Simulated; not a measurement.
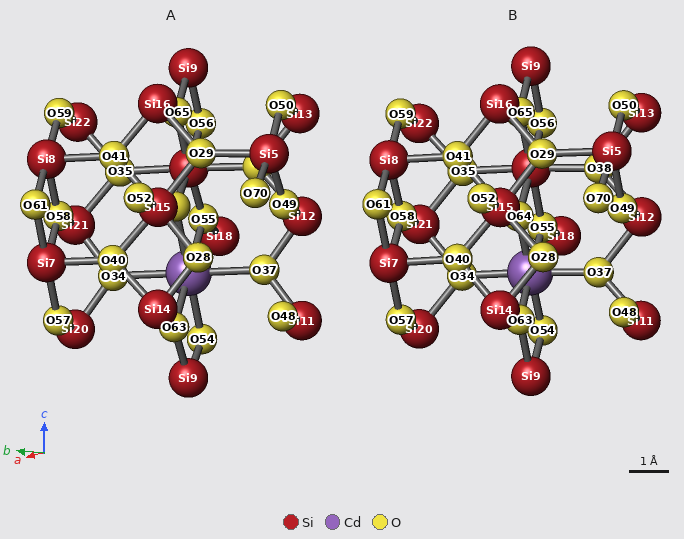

Two geometries of a defect cell of composition Si22CdO48, drawn at one scale. One is the start of a relaxation, the other its converged end. A ball-and-stick model of the atoms within 4.2 Å of the atom that moves most (axes of the cell of the calculation (origin shifted)), seen from a free direction.

Level of theory: DFT, PBEsol, PAW, plane waves. Settings: plane-wave cutoff 420 eV; k-point mesh 1 × 1 × 1; mesh shifted by (0.25, 0.25, 0.25); no spin polarisation; atoms relaxed in a fixed cell; force threshold 0.03 eV/Å; at most 80 steps.

### Which of the two is the end point?

Structure A is the relaxed one. An O atom moves most: 0.25 Å roughly along [−1 1 3]. By element the largest moves are O 0.25 Å, Si 0.09 Å, Cd 0.02 Å. The cell stays as it was. Among the contacts that change: Cd–O 1.747 → 2.001 Å, Cd–O 1.765 → 1.997 Å, Cd–O 1.814 → 2.023 Å, Cd–O 1.806 → 2.003 Å. Bond angles that change, for instance: Si–O–Si 129.6° → 144.9°, Si–O–Si 130.6° → 144.5°, O–Si–O 80.2° → 94.1°. After 5 geometry steps the energy has fallen by 6.602 eV per cell of the calculation. The largest force component goes from 7.4 to 0.021 eV/Å. Cost: 53 s on 7 threads of Arm Neoverse-V2, peak memory 1.4 GiB.

Limits of the set-up: the periodic images lie only 8.0 Å apart, so the values are limited by the cell's size.
